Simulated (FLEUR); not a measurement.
# Anisotropy of 1 ML Fe on Cu(001), 3 substrate layers with FLEUR, part 2 of 2

Wanted: anisotropy for 1 ML Fe on Cu(001), 3 substrate layers, with the cost of each step.

FLEUR MaX-R8.1; PBE; all-electron FLAPW film, Dirac cores, scalar-relativistic bands.

So far. Step 2 (The magnetic state): After 48 cycles the largest moment stands at 2.79 μB.

## (5) Spin–orbit coupling, moments along z

Level of this step: PBE; all-electron FLAPW film, Dirac cores, scalar-relativistic bands with spin-orbit coupling (FLEUR).

Spin–orbit coupling ties the spins to the lattice and lets orbital moments form.

A new self-consistent run of the start ferro +, with the moments along z. The k list default-1 (kpts.xml, not shown) is a Γ-centred 25×25×1 mesh.

inp.xml

```
<?xml version="1.0" encoding="UTF-8" standalone="no"?>
<fleurInput fleurInputVersion="0.39">
   <comment>
      FeCu3
   </comment>
   <calculationSetup>
      <cutoffs Kmax="3.63" Gmax="10.9" GmaxXC="10.9" numbands="129"/>
      <scfLoop itmax="150" minDistance="0.00002" maxIterBroyd="15" imix="Anderson" alpha="0.03" precondParam="0.0" spinf="2.0" sdNocoIR="T"/>
      <coreElectrons ctail="T" frcor="F" kcrel="0" coretail_lmax="0"/>
      <xcFunctional name="pbe" relativisticCorrections="F"/>
      <magnetism jspins="2"/>
      <soc l_soc="T" theta="0.0" phi="0.0" spav="F"/>
      <expertModes spex="0" secvar="F"/>
      <geometryOptimization l_f="F" forcealpha="1.0" forcemix="BFGS" epsdisp="0.00001" epsforce="0.00001"/>
      <ldaU l_linMix="F" mixParam="0.05" spinf="1.0"/>
   </calculationSetup>
   <cell>
      <bzIntegration valenceElectrons="49.0" mode="hist" fermiSmearingEnergy="0.00183747">
         <kPointListSelection listName="default-1"/>
         <xi:include xmlns:xi="http://www.w3.org/2001/XInclude" href="kpts.xml"> </xi:include>
      </bzIntegration>
      <xi:include xmlns:xi="http://www.w3.org/2001/XInclude" href="sym.xml"> </xi:include>
      <filmLattice scale="1.0" dVac="15.46" dTilda="17.96">
         <bravaisMatrixFilm>
            <row-1>    4.8305179197025199     0.0000000000000000</row-1>
            <row-2>    0.0000000000000000     4.8305179197025199</row-2>
         </bravaisMatrixFilm>
         <vacuumEnergyParameters vacuum="1" spinUp="-.25" spinDown="-.25"/>
         <vacuumEnergyParameters vacuum="2" spinUp="-.25" spinDown="-.25"/>
      </filmLattice>
   </cell>
   <atomSpecies>
      <species name="Copper (Cu)" element="Cu" atomicNumber="29">
         <mtSphere radius="2.26" gridPoints="747" logIncrement="0.016"/>
         <atomicCutoffs lmax="8" lnonsphr="6"/>
         <electronConfig flipSpins="F">
            <coreConfig>(1s1/2) (2s1/2) (2p1/2) (2p3/2) (3s1/2) (3p1/2) (3p3/2)</coreConfig>
            <valenceConfig>(4s1/2) (3d3/2) (3d5/2)</valenceConfig>
            <stateOccupation state="(4s1/2)" spinUp="0.500000" spinDown="0.500000"/>
         </electronConfig>
         <energyParameters s="4" p="4" d="3" f="4"/>
      </species>
      <species name="Iron (Fe) 2.801" element="Fe" atomicNumber="26">
         <mtSphere radius="2.26" gridPoints="747" logIncrement="0.016"/>
         <atomicCutoffs lmax="8" lnonsphr="6"/>
         <electronConfig flipSpins="F">
            <coreConfig>(1s1/2) (2s1/2) (2p1/2) (2p3/2)</coreConfig>
            <valenceConfig>(3s1/2) (3p1/2) (3p3/2) (4s1/2) (3d3/2) (3d5/2)</valenceConfig>
            <stateOccupation state="(3d3/2)" spinUp="1.4005" spinDown="0.9995"/>
            <stateOccupation state="(3d5/2)" spinUp="3.0" spinDown="0.6"/>
         </electronConfig>
         <energyParameters s="4" p="4" d="3" f="4"/>
         <lo type="SCLO" l="0" n="3" eDeriv="0"/>
         <lo type="SCLO" l="1" n="3" eDeriv="0"/>
      </species>
   </atomSpecies>
   <atomGroups>
      <atomGroup species="Copper (Cu)">
         <filmPos label="                   1">.0000000000 .0000000000 -5.0722229335</filmPos>
         <force calculate="T" relaxXYZ="TTT"/>
      </atomGroup>
      <atomGroup species="Copper (Cu)">
         <filmPos label="                   2">1.000/2.000 1.000/2.000 -1.6565438038</filmPos>
         <force calculate="T" relaxXYZ="TTT"/>
      </atomGroup>
      <atomGroup species="Copper (Cu)">
         <filmPos label="                   3">.0000000000 .0000000000 1.7591353258</filmPos>
         <force calculate="T" relaxXYZ="TTT"/>
      </atomGroup>
      <atomGroup species="Iron (Fe) 2.801">
         <filmPos label="                   4">1.000/2.000 1.000/2.000 5.0722229335</filmPos>
         <force calculate="T" relaxXYZ="TTT"/>
      </atomGroup>
   </atomGroups>
   <output dos="F" band="F" slice="F">
      <bandDOS minEnergy="-.5*Htr" maxEnergy="0.5*Htr" sigma="0.015" storeEVData="T"/>
      <plotting iplot="0" polar="F">
         <plot TwoD="T" vec1="  1.0  0.0  0.0" vec2="  0.0  1.0  0.0" vec3="  0.0  0.0  1.0" zero="  0.0  0.0 -0.5" file="plot"/>
      </plotting>
      <moessbauerParams electricFieldGradient="F" isomerShift="F" coreHyperfine="F" valenceHyperfine="F"/>
   </output>
</fleurInput>
```

crystal.txt

```
FeCu3
&input film=T cartesian=F /
2.55620000000  0.00000000000  0.00000000000
0.00000000000  2.55620000000  0.00000000000
0.00000000000  0.00000000000  1.00000000000
1.8897261246
1.0 1.0 1.0

4
29 0.00000000000  0.00000000000  -5.07222293347
29 0.50000000000  0.50000000000  -1.65654380385
29 0.00000000000  0.00000000000  1.75913532577
26 0.50000000000  0.50000000000  5.07222293347 : 2.801

&soc 0.0000000 0.0000000 /
&kpt div1=25 div2=25 div3=1 gamma=T /
```

Started as:

```console
OMP_NUM_THREADS=1 inpgen -f crystal.txt > inpgen.log  # inp.xml is then edited as shown
OMP_NUM_THREADS=1 mpirun -n 8 fleur_MPI > fleur.log
```

Output:

```text
[banner, memory and clock lines left out]
Welcome to FLEUR        (www.flapw.de)
      MaX-Release 8.1          (www.max-centre.eu)

 ========== k-point set info ==========
 Selected k-point list: default-1
 k-point list type: mesh
 0 x 0 x 0
 Number of k points: 160

 [... set-up left out ...]
 Iteration:     1   Distance:     110.81134304 me/bohr^3
 Iteration:     2   Distance:      87.83021904 me/bohr^3
 Iteration:     3   Distance:      47.88032200 me/bohr^3
 Iteration:     4   Distance:      26.73853259 me/bohr^3
 Iteration:     5   Distance:      17.15221863 me/bohr^3
 Iteration:     6   Distance:       9.69946485 me/bohr^3
 Iteration:     7   Distance:       9.61648572 me/bohr^3
 Iteration:     8   Distance:       7.10469521 me/bohr^3
 Iteration:     9   Distance:       5.25891802 me/bohr^3
 Iteration:    10   Distance:       2.41542414 me/bohr^3
[... 23 iterations left out ...]
 Iteration:    34   Distance:       0.00217435 me/bohr^3
 Iteration:    35   Distance:       0.00177574 me/bohr^3
 Iteration:    36   Distance:       0.00146813 me/bohr^3
 Iteration:    37   Distance:       0.00054719 me/bohr^3
 Iteration:    38   Distance:       0.00039995 me/bohr^3
 Iteration:    39   Distance:       0.00014168 me/bohr^3
 Iteration:    40   Distance:       0.00011028 me/bohr^3
 Iteration:    41   Distance:       0.00008997 me/bohr^3
 Iteration:    42   Distance:       0.00002507 me/bohr^3
 Iteration:    43   Distance:       0.00000736 me/bohr^3

 ********************************************************************
 Run finished successfully
 Stop message:
   all done
 ********************************************************************

--- out.xml (last complete iteration) ---
<iteration numberForCurrentRun="   43" overallNumber="   43">
         [... left out ...]
         <bandgap value="0.0000000000" units="eV"/>
         <sumValenceSingleParticleEnergies value="-30.3619567663" units="Htr"/>
         <FermiEnergy value="-0.1653999616" units="Htr"/>
         [... left out ...]
         <magneticMomentsInMTSpheres units="muBohr">
            <globalMagMoment atomType="1" vec="0.00000   0.00000  -0.00508"/>
            <globalMagMoment atomType="2" vec="0.00000   0.00000  -0.01807"/>
            <globalMagMoment atomType="3" vec="0.00000   0.00000   0.04097"/>
            <globalMagMoment atomType="4" vec="0.00000   0.00000   2.80794"/>
         </magneticMomentsInMTSpheres>
         <orbitalMomentsInMTSpheres units="muBohr">
            <globalMagMoment atomType="1" vec="0.00000   0.00000   0.00022"/>
            <globalMagMoment atomType="2" vec="0.00000   0.00000  -0.00064"/>
            <globalMagMoment atomType="3" vec="0.00000   0.00000   0.00499"/>
            <globalMagMoment atomType="4" vec="0.00000   0.00000   0.06751"/>
         </orbitalMomentsInMTSpheres>
         [... left out ...]
         <totalEnergy value="    -6237.8430184897" units="Htr">
            <sumOfEigenvalues value="    -3627.6481947418">
               <coreElectrons value="-3597.2862379755"/>
               <valenceElectrons value="-30.3619567663"/>
            </sumOfEigenvalues>
         [... left out ...]
            <freeEnergy value="-6237.8437554143"/>
            <extrapolationTo0K value="-6237.8433869520"/>
         </totalEnergy>
         <densityConvergence units="me/bohr^3">
            <chargeDensity spin="1" distance="0.0000042643"/>
            <chargeDensity spin="2" distance="0.0000043908"/>
            <overallChargeDensity distance="0.0000045527"/>
            <spinDensity distance="0.0000073620"/>
         </densityConvergence>
      </iteration>
```

It took 8.1 min on 8 MPI ranks of Arm Neoverse V1, shared host; peak memory 1.1 GiB; 64 min of CPU time.

Spin moment in the muffin-tin sphere by atom:

| atom | spin moment in the muffin-tin sphere (μB) |
| --- | --- |
| Cu1 | -0.01 |
| Cu2 | -0.02 |
| Cu3 | 0.04 |
| Fe4 | 2.81 |

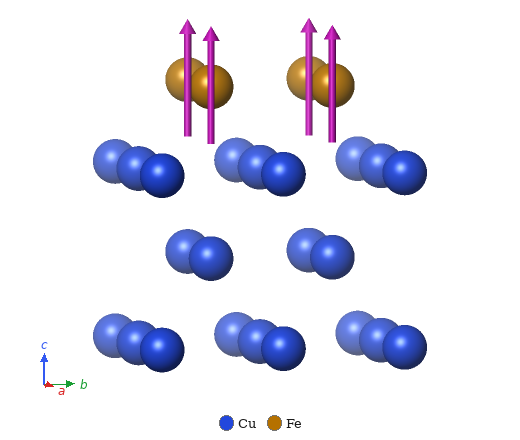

Spin moment in the muffin-tin sphere as arrows, the longest 2.81 μB. Up and down stand for the sign. Arrows give size and sign along the axis of quantisation, drawn up and down the page. 2×2×1 cells are drawn. Some periodic images of atoms are drawn too.

Numbers from this step:

| Quantity | Value |
| --- | --- |
| free energy | -169740.3758 eV |
| program's band gap on this mesh (in a metal only a level spacing) | 0 eV |
| magnetization | 2.797 μB |
| final state | ferromagnetic |
| orbital moment along the spin | 0.06751 μB |

Orbital moment in the sphere, along the spin axis by atom:

| atom | orbital moment in the sphere, along the spin axis (μB) |
| --- | --- |
| Cu1 | 0.0002 |
| Cu2 | -0.0006 |
| Cu3 | 0.0050 |
| Fe4 | 0.0675 |

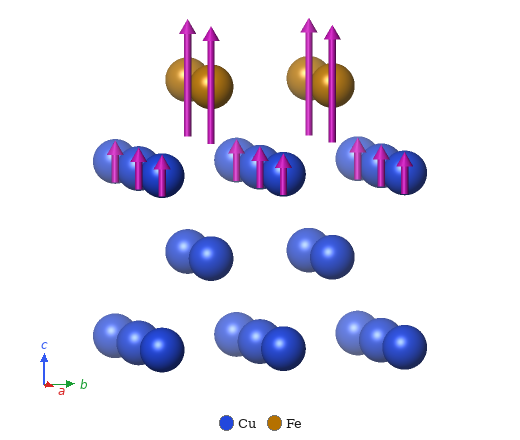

Orbital moment in the sphere, along the spin axis as arrows, the longest 0.0675 μB. Up and down stand for the sign. Arrows give size and sign along the axis of quantisation, drawn up and down the page. Each arrow also spans its atom, so small moments look longer than they are. 2×2×1 cells are drawn. Some periodic images of atoms are drawn too.

## (6) Results

- reference state: ferromagnetic
- largest sphere moment: 2.79 μB
- easy direction of those tried: z
- energy along x less z, force theorem: 0.302 meV a primitive cell
- orbital moment on the atom of largest spin, along its spin (spin–orbit run): 0.0675 μB

What this shows: By the force theorem the moments prefer z; shape anisotropy is not in it, and in a film it favours the plane. The difference for the second direction goes from 0.41 meV (mesh 16×16×1, 113 states, 5.3 min of CPU time) to 0.30 meV (mesh 25×25×1, 113 states, 13 min), so it is not converged. The orbital moment is parallel to the spin. The state was typed, and no other order was converged beside it, so it need not be the ground state. A substrate of 3 unrelaxed layers is a model; thickness and relaxation can move these numbers.

[Logs and program files are shortened in this print: banners, set-up blocks, solver, clock and traceback lines can be left out without a mark of their own.]

[Logs are printed without paths, hosts, clocks, repeated set-up lines and the standing remarks that a program may print on its own settings, such as how far it seeks lower states.]

[Hosts, paths, dates, database ids (printed as entryN), source tags and the programs' standing remarks are cut or masked in the printed files.]

[Where a cell is said to come from a database of computed structures, the database is the Materials Project.]
